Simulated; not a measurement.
**Molecular dynamics, with input and output: GaN (part 1 of 3)**

System: GaN (P6₃mc, 16 atoms in the cell).
Method: DFT, PBE, plane waves, PAW, no spin polarisation.

The structure was built on a prototype by a generator. The geometry comes from this level: r2SCAN. It belongs to a series of runs on one base structure; here: npt_langevin at 300 K. Figures and captions count atoms from 1; the log counts them from 0 in places.

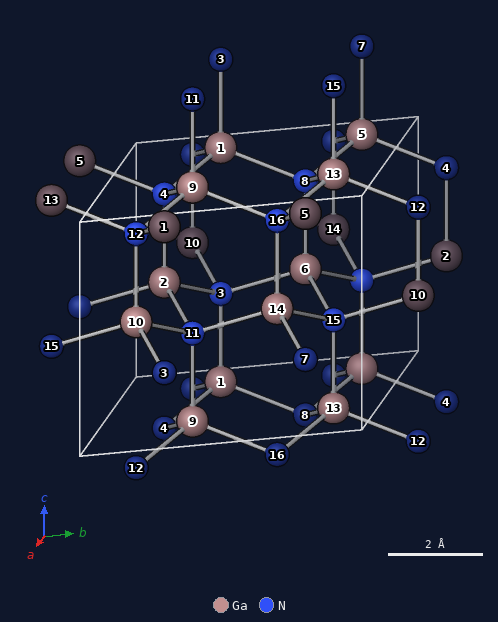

Fig. 1: The starting structure (ball-and-stick view of the cell of the calculation, seen slightly off an axis; neighbours outside the cell are drawn fainter; atoms are numbered from 1 in the order of the input). An atom can appear more than once, as a periodic image.

The input:
```yaml
crystal:
  lattice:
    - [6.3662988076, 0.0, 0.0]
    - [-3.1831494038, 5.5133764955, 0.0]
    - [0.0, 0.0, 5.1836255107]
  atoms:
    - { symbol: Ga, position: [0.1666666667, 0.3333333333, -0.0008868064] }
    - { symbol: Ga, position: [0.3333333333, 0.1666666667, 0.4991131936] }
    - { symbol: "N", position: [0.1666666667, 0.3333333333, 0.3758868064] }
    - { symbol: "N", position: [0.3333333333, 0.1666666667, 0.8758868064] }
    - { symbol: Ga, position: [0.1666666667, 0.8333333333, -0.0008868064] }
    - { symbol: Ga, position: [0.3333333333, 0.6666666667, 0.4991131936] }
    - { symbol: "N", position: [0.1666666667, 0.8333333333, 0.3758868064] }
    - { symbol: "N", position: [0.3333333333, 0.6666666667, 0.8758868064] }
    - { symbol: Ga, position: [0.6666666667, 0.3333333333, -0.0008868064] }
    - { symbol: Ga, position: [0.8333333333, 0.1666666667, 0.4991131936] }
    - { symbol: "N", position: [0.6666666667, 0.3333333333, 0.3758868064] }
    - { symbol: "N", position: [0.8333333333, 0.1666666667, 0.8758868064] }
    - { symbol: Ga, position: [0.6666666667, 0.8333333333, -0.0008868064] }
    - { symbol: Ga, position: [0.8333333333, 0.6666666667, 0.4991131936] }
    - { symbol: "N", position: [0.6666666667, 0.8333333333, 0.3758868064] }
    - { symbol: "N", position: [0.8333333333, 0.6666666667, 0.8758868064] }
kpoints:
  mp_grid: { grid: [3, 3, 4] }
hamiltonian:
  xc: pbe
scf:
  occupations: { method: fermi_dirac, width: 0.026 }
md:
  ensemble: npt_langevin
  temperature: 300
  timestep: 1.0
  n_steps: 40
  initial_velocities: maxwell_boltzmann
  seed: 7634
```

Hardware: 4 threads of Arm Neoverse V1, 112 GiB of memory available, shared host.

Command:
```bash
dft run input.yaml --threads 4 --pin off --max-ram 3686MiB --backend cpu --events-out ev --progress --plain --runs-dir out
```

What the program printed:
```
Warning: md: disabling space-group detection — thermal motion breaks the input geometry's symmetry, so no spatial operation reduces the k-mesh or symmetrises the density; time reversal is kept, so that k and −k are solved as one point where they differ and the mesh holds both, and exact exchange and, on two spinor components, a DFT+U term hold to it where the run has them: on two components no moment then forms, and a state that bears one, which a typed moment (crystal.atoms[].spin; refused beside efield: under a hybrid functional) reaches, can lie lower, under hf by electronvolts; crystal.symmetry.detect: false (a key that needs symmetry detection or time reversal refuses this as the deck is read) with time_reversal: false beside it drops time reversal too
Engine: dft, aarch64-unknown-linux-gnu
Pseudopotentials: kind: paw
Pseudopotential: Ga, paw, valence charge 13, recommended cutoff 420 eV (normal), Ga.paw
Pseudopotential: N, paw, valence charge 5, recommended cutoff 420 eV (normal), N.paw
Functional definition: PBE
  parameter kappa = 0.804
  parameter beta = 0.06672455060314922
  exchange = pbe_x(kappa = kappa, mu = beta*pi^2/3)
  correlation = pbe_c(beta = beta)
Crystal: 16 atoms, lattice volume = 181.944 Å³
Basis set: ecut = 420 eV (smoothed over ±3.0 %; plane waves to 437.0 eV, density to 1747.9 eV), 3713 PW (Γ), exchange–correlation on 90×90×72 points (8 copies of the dense FFT grid, shifted against one another)
Bands: 88, of which v1, the nominal top of the filled ones, is band 72 counted from 1 (71 counted from 0)
Symmetry: 1 space group operations
k-points: 19 of 36 (time reversal used)
Non-local potential: Ga, projectors of the file, l = 0: 2, l = 1: 2, l = 2: 3, l = 3: 1
Non-local potential: N, projectors of the file, l = 0: 2, l = 1: 2, l = 2: 1
PAW form: soft (Blöchl's): semilocal exchange-correlation on the pseudo side does not see the compensation charge
PAW one-centre angular grid: Ga, 590 points (default); XC on 64 Gauss nodes
PAW one-centre angular grid: N, 110 points (default); XC on 64 Gauss nodes
Initial density: superposition of atomic densities (neutral atoms: chi_scale 0, normalization atom), corrected by the library's trained network
Initial wavefunctions: pseudopotential atomic-orbital guess
Functional: x = pbe(κ = 0.804, μ = 0.2195149727645171), c = pbe(β = 0.06672455060314922)
SCF iter   1: F=—  HF=-33343.215882 eV  |F-HF|=—  |Δ(HF+E_count)|=         —  Δρ=7.79e-4  dr2=5.09e-4  ethr=1.77e-3  ⟨swp⟩=6.1  Hψ=6184  notcnv=0  defer=14
preconditioner: auto → Resta (q_TF=auto, 2.624 Å⁻¹)  ε∞=5.0  [insulator: Δε(μ)=1.927 eV  Ē_g=16.609 eV  σ=0.026 eV  W_gap=1.00  n_scr=58 (ndim 8)  ℏωp=33.0 eV  f_vac=0.008  D(μ)=0.00/eV (n_scr^D=0)  ε∞_Penn≈5.0]
SCF iter   2: F=—  HF=-33343.214502 eV  |F-HF|=—  |Δ(HF+E_count)|=   1.38e-3  Δρ=4.77e-4  dr2=1.64e-4  ethr=3.54e-7  ⟨swp⟩=3.0  Hψ=4200  notcnv=0  defer=135
SCF iter   3: F=—  HF=-33343.214574 eV  |F-HF|=—  |Δ(HF+E_count)|=   7.15e-5  Δρ=3.20e-4  dr2=7.14e-5  ethr=1.14e-7  ⟨swp⟩=2.0  Hψ=2637  notcnv=0  defer=135
SCF iter   4: F=—  HF=-33343.214956 eV  |F-HF|=—  |Δ(HF+E_count)|=   3.82e-4  Δρ=1.01e-4  dr2=1.02e-5  ethr=4.96e-8  ⟨swp⟩=2.0  Hψ=2855  notcnv=0  defer=135
SCF iter   5: F=—  HF=-33343.214936 eV  |F-HF|=—  |Δ(HF+E_count)|=   2.02e-5  Δρ=2.76e-5  dr2=1.18e-6  ethr=7.05e-9  ⟨swp⟩=2.0  Hψ=2833  notcnv=0  defer=135
SCF iter   6: F=—  HF=-33343.214937 eV  |F-HF|=—  |Δ(HF+E_count)|=   1.59e-6  Δρ=1.06e-5  dr2=1.58e-7  ethr=8.21e-10  ⟨swp⟩=2.0  Hψ=2855  notcnv=0  defer=135
SCF iter   7: F=—  HF=-33343.214937 eV  |F-HF|=—  |Δ(HF+E_count)|=   7.25e-8  Δρ=2.68e-6  dr2=7.41e-9  ethr=1.11e-11  ⟨swp⟩=3.0  Hψ=7258  notcnv=0
SCF iter   8: F=-33343.214937 eV  HF=-33343.214937 eV  |F-HF|=2.04e-10  |Δ(HF+E_count)|=   1.71e-8  Δρ=6.04e-7  dr2=5.92e-10  ethr=5.15e-12  ⟨swp⟩=4.0  Hψ=5846  notcnv=0
SCF 1 converged in 8 iterations: F = -33343.214937 eV  dr2 = 5.92e-10
  greatest PAW one-centre occupation: 0.995 electrons in one spin orbital (limit 2), on the Ga atom at site 12 (counted from 0), in its partial waves of l = 2
md step     0: t =     0.00 fs  T =   281.3 K  F+E_penalty+E_count = -33343.21493717 eV  E_kin = 0.581670 eV  conserved = -33342.76779324 eV  P_inst = 6.5276 GPa  V = 181.9442 Å³  selection 1  (8 SCF iters)
Crystal: 16 atoms, lattice volume = 181.967 Å³
Initial density: handed on by an earlier stage of this run
Initial wavefunctions: those handed on with the density
iter 1 solved again at ethr=6.86e-7 eV; its pass at ethr=3.10e-3 eV (dr2=9.89e-4 eV) is discarded
SCF iter   1: F=—  HF=-33343.211991 eV  |F-HF|=—  |Δ(HF+E_count)|=         —  Δρ=9.41e-4  dr2=1.18e-3  ethr=6.86e-7  ⟨swp⟩=3.9  Hψ=7783  notcnv=0
preconditioner: auto → Resta (q_TF=auto, 2.624 Å⁻¹)  ε∞=5.0  [insulator: Δε(μ)=1.929 eV  Ē_g=16.611 eV  σ=0.026 eV  W_gap=1.00  n_scr=58 (ndim 8)  ℏωp=33.0 eV  f_vac=0.009  D(μ)=0.00/eV (n_scr^D=0)  ε∞_Penn≈5.0]
SCF iter   2: F=—  HF=-33343.211731 eV  |F-HF|=—  |Δ(HF+E_count)|=   2.61e-4  Δρ=4.88e-4  dr2=3.31e-4  ethr=6.86e-7  ⟨swp⟩=2.2  Hψ=2320  notcnv=0
SCF iter   3: F=—  HF=-33343.211655 eV  |F-HF|=—  |Δ(HF+E_count)|=   7.56e-5  Δρ=1.22e-4  dr2=2.44e-5  ethr=2.30e-7  ⟨swp⟩=2.6  Hψ=2957  notcnv=0
SCF iter   4: F=—  HF=-33343.211654 eV  |F-HF|=—  |Δ(HF+E_count)|=   8.01e-7  Δρ=4.29e-5  dr2=3.21e-6  ethr=1.70e-8  ⟨swp⟩=2.0  Hψ=2978  notcnv=0
SCF iter   5: F=—  HF=-33343.211631 eV  |F-HF|=—  |Δ(HF+E_count)|=   2.32e-5  Δρ=1.27e-5  dr2=3.35e-7  ethr=2.23e-9  ⟨swp⟩=2.0  Hψ=2880  notcnv=0
SCF iter   6: F=—  HF=-33343.211631 eV  |F-HF|=—  |Δ(HF+E_count)|=   1.43e-8  Δρ=5.07e-6  dr2=4.00e-8  ethr=2.32e-10  ⟨swp⟩=2.0  Hψ=3033  notcnv=0
SCF iter   7: F=-33343.211631 eV  HF=-33343.211631 eV  |F-HF|=1.21e-9  |Δ(HF+E_count)|=   2.10e-9  Δρ=1.38e-6  dr2=3.46e-9  ethr=1.11e-11  ⟨swp⟩=4.1  Hψ=5853  notcnv=0
SCF 2 converged in 7 iterations: F = -33343.211631 eV  dr2 = 3.46e-9
  greatest PAW one-centre occupation: 0.995 electrons in one spin orbital (limit 2), on the Ga atom at site 9 (counted from 0), in its partial waves of l = 2
md step     1: t =     1.00 fs  T =   295.8 K  F+E_penalty+E_count = -33343.21163113 eV  E_kin = 0.611723 eV  conserved = -33342.76786873 eV  P_inst = 6.5279 GPa  V = 181.9673 Å³  selection 1  (7 SCF iters)
[... from here on the SCF iterations and repeated set-up lines of each step are left out, up to the last step ...]
SCF 3 converged in 7 iterations: F = -33343.201921 eV  dr2 = 7.62e-9
md step     2: t =     2.00 fs  T =   282.9 K  F+E_penalty+E_count = -33343.20192087 eV  E_kin = 0.585141 eV  conserved = -33342.76784448 eV  P_inst = 6.4503 GPa  V = 182.0457 Å³  selection 1  (7 SCF iters)
SCF 4 converged in 8 iterations: F = -33343.187244 eV  dr2 = 1.09e-9
md step     3: t =     3.00 fs  T =   272.1 K  F+E_penalty+E_count = -33343.18724402 eV  E_kin = 0.562710 eV  conserved = -33342.76782652 eV  P_inst = 6.2994 GPa  V = 182.2060 Å³  selection 1  (8 SCF iters)
SCF 5 converged in 8 iterations: F = -33343.169317 eV  dr2 = 9.24e-10
md step     4: t =     4.00 fs  T =   260.0 K  F+E_penalty+E_count = -33343.16931665 eV  E_kin = 0.537790 eV  conserved = -33342.76776811 eV  P_inst = 6.0488 GPa  V = 182.4674 Å³  selection 1  (8 SCF iters)
SCF 6 converged in 5 iterations: F = -33343.148629 eV  dr2 = 4.19e-9
md step     5: t =     5.00 fs  T =   227.2 K  F+E_penalty+E_count = -33343.14862917 eV  E_kin = 0.469871 eV  conserved = -33342.76761069 eV  P_inst = 5.7148 GPa  V = 182.7908 Å³  selection 1  (5 SCF iters)
SCF 7 converged in 5 iterations: F = -33343.125937 eV  dr2 = 6.00e-9
md step     6: t =     6.00 fs  T =   221.3 K  F+E_penalty+E_count = -33343.12593708 eV  E_kin = 0.457744 eV  conserved = -33342.76756650 eV  P_inst = 5.3713 GPa  V = 183.1612 Å³  selection 1  (5 SCF iters)
SCF 8 converged in 5 iterations: F = -33343.103288 eV  dr2 = 1.01e-8
md step     7: t =     7.00 fs  T =   210.4 K  F+E_penalty+E_count = -33343.10328791 eV  E_kin = 0.435192 eV  conserved = -33342.76753015 eV  P_inst = 4.9307 GPa  V = 183.6238 Å³  selection 1  (5 SCF iters)
SCF 9 converged in 5 iterations: F = -33343.083312 eV  dr2 = 1.60e-8
md step     8: t =     8.00 fs  T =   193.4 K  F+E_penalty+E_count = -33343.08331154 eV  E_kin = 0.399914 eV  conserved = -33342.76750607 eV  P_inst = 4.3608 GPa  V = 184.2071 Å³  selection 1  (5 SCF iters)
SCF 10 converged in 7 iterations: F = -33343.065951 eV  dr2 = 5.80e-10
md step     9: t =     9.00 fs  T =   175.2 K  F+E_penalty+E_count = -33343.06595080 eV  E_kin = 0.362325 eV  conserved = -33342.76752572 eV  P_inst = 3.6883 GPa  V = 184.8952 Å³  selection 1  (7 SCF iters)
SCF 11 converged in 8 iterations: F = -33343.049905 eV  dr2 = 6.62e-10
md step    10: t =    10.00 fs  T =   169.9 K  F+E_penalty+E_count = -33343.04990482 eV  E_kin = 0.351480 eV  conserved = -33342.76755241 eV  P_inst = 2.9652 GPa  V = 185.6582 Å³  selection 1  (8 SCF iters)
SCF 12 converged in 5 iterations: F = -33343.036173 eV  dr2 = 7.48e-9
md step    11: t =    11.00 fs  T =   156.3 K  F+E_penalty+E_count = -33343.03617306 eV  E_kin = 0.323310 eV  conserved = -33342.76755505 eV  P_inst = 2.1812 GPa  V = 186.4803 Å³  selection 1  (5 SCF iters)
SCF 13 converged in 5 iterations: F = -33343.024684 eV  dr2 = 6.22e-9
md step    12: t =    12.00 fs  T =   141.8 K  F+E_penalty+E_count = -33343.02468360 eV  E_kin = 0.293259 eV  conserved = -33342.76757087 eV  P_inst = 1.3603 GPa  V = 187.3475 Å³  selection 1  (5 SCF iters)
SCF 14 converged in 7 iterations: F = -33343.014079 eV  dr2 = 5.31e-10
md step    13: t =    13.00 fs  T =   131.4 K  F+E_penalty+E_count = -33343.01407940 eV  E_kin = 0.271839 eV  conserved = -33342.76763658 eV  P_inst = 0.5102 GPa  V = 188.2640 Å³  selection 1  (7 SCF iters)
SCF 15 converged in 6 iterations: F = -33343.003273 eV  dr2 = 2.98e-9
md step    14: t =    14.00 fs  T =   127.6 K  F+E_penalty+E_count = -33343.00327272 eV  E_kin = 0.263977 eV  conserved = -33342.76757497 eV  P_inst = -0.3125 GPa  V = 189.1749 Å³  selection 1  (6 SCF iters)
SCF 16 converged in 5 iterations: F = -33342.992771 eV  dr2 = 7.21e-9
md step    15: t =    15.00 fs  T =   133.7 K  F+E_penalty+E_count = -33342.99277087 eV  E_kin = 0.276585 eV  conserved = -33342.76764687 eV  P_inst = -1.0831 GPa  V = 190.0544 Å³  selection 1  (5 SCF iters)
SCF 17 converged in 5 iterations: F = -33342.983666 eV  dr2 = 7.65e-9
md step    16: t =    16.00 fs  T =   111.5 K  F+E_penalty+E_count = -33342.98366633 eV  E_kin = 0.230623 eV  conserved = -33342.76763739 eV  P_inst = -1.8704 GPa  V = 190.9268 Å³  selection 1  (5 SCF iters)
SCF 18 converged in 7 iterations: F = -33342.973767 eV  dr2 = 2.78e-10
md step    17: t =    17.00 fs  T =   132.3 K  F+E_penalty+E_count = -33342.97376695 eV  E_kin = 0.273642 eV  conserved = -33342.76759451 eV  P_inst = -2.5468 GPa  V = 191.7417 Å³  selection 1  (7 SCF iters)
SCF 19 converged in 6 iterations: F = -33342.963497 eV  dr2 = 8.67e-9
md step    18: t =    18.00 fs  T =   134.2 K  F+E_penalty+E_count = -33342.96349724 eV  E_kin = 0.277526 eV  conserved = -33342.76752786 eV  P_inst = -3.1424 GPa  V = 192.4453 Å³  selection 1  (6 SCF iters)
SCF 20 converged in 5 iterations: F = -33342.956498 eV  dr2 = 8.21e-9
md step    19: t =    19.00 fs  T =   139.2 K  F+E_penalty+E_count = -33342.95649764 eV  E_kin = 0.287796 eV  conserved = -33342.76750473 eV  P_inst = -3.6317 GPa  V = 193.0277 Å³  selection 1  (5 SCF iters)
SCF 21 converged in 7 iterations: F = -33342.954057 eV  dr2 = 1.49e-8
md step    20: t =    20.00 fs  T =   145.3 K  F+E_penalty+E_count = -33342.95405667 eV  E_kin = 0.300476 eV  conserved = -33342.76753797 eV  P_inst = -4.0369 GPa  V = 193.5067 Å³  selection 1  (7 SCF iters)
SCF 22 converged in 5 iterations: F = -33342.953632 eV  dr2 = 5.98e-9
md step    21: t =    21.00 fs  T =   149.8 K  F+E_penalty+E_count = -33342.95363199 eV  E_kin = 0.309895 eV  conserved = -33342.76756589 eV  P_inst = -4.3948 GPa  V = 193.9243 Å³  selection 1  (5 SCF iters)
SCF 23 converged in 5 iterations: F = -33342.952846 eV  dr2 = 6.36e-9
md step    22: t =    22.00 fs  T =   157.6 K  F+E_penalty+E_count = -33342.95284595 eV  E_kin = 0.326028 eV  conserved = -33342.76757537 eV  P_inst = -4.6930 GPa  V = 194.2766 Å³  selection 1  (5 SCF iters)
SCF 24 converged in 5 iterations: F = -33342.955273 eV  dr2 = 1.45e-8
md step    23: t =    23.00 fs  T =   174.7 K  F+E_penalty+E_count = -33342.95527293 eV  E_kin = 0.361327 eV  conserved = -33342.76764071 eV  P_inst = -4.8741 GPa  V = 194.4949 Å³  selection 1  (5 SCF iters)
SCF 25 converged in 5 iterations: F = -33342.959891 eV  dr2 = 1.09e-8
md step    24: t =    24.00 fs  T =   172.4 K  F+E_penalty+E_count = -33342.95989069 eV  E_kin = 0.356606 eV  conserved = -33342.76760950 eV  P_inst = -4.9830 GPa  V = 194.5966 Å³  selection 1  (5 SCF iters)
SCF 26 converged in 5 iterations: F = -33342.963688 eV  dr2 = 8.29e-9
```

Run time: the PBE dynamics run behind this (16 atoms in its input) took 6.2 min (wall time) on 4 threads of Arm Neoverse V1. The machine was shared, so the time is rough. The program was a development build.
